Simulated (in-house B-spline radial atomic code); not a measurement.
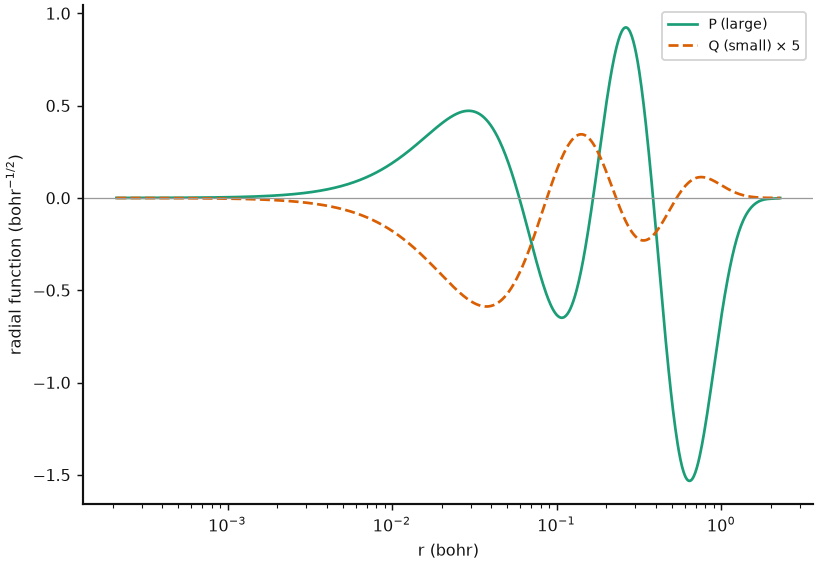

System: Am²⁸⁺ (Z = 95, 67 electrons), configuration 1s1 2s2 2p6 3s2 3p6 3d10 4s2 4p6 4d10 4f14 5s2 5p6. All numbers are computed, not measured: Dirac-Hartree-Fock, average of configuration, Fermi nucleus, basis-set limit (an in-house B-spline radial code).

The plot shows the large and small radial components of the 5p3/2 spinor.

> What does the plot show?

The spinor has κ = −2: the large component has l = 1 and 3 radial nodes (r = 0.0592, 0.166 and 0.385 bohr), the small one has l = 2. The small component carries 0.14 % of the norm; ⟨r⟩ = 0.652 bohr and the eigenvalue is −904.6 eV.

Run time: the run behind this took 0.42 s on one thread (processor not recorded).
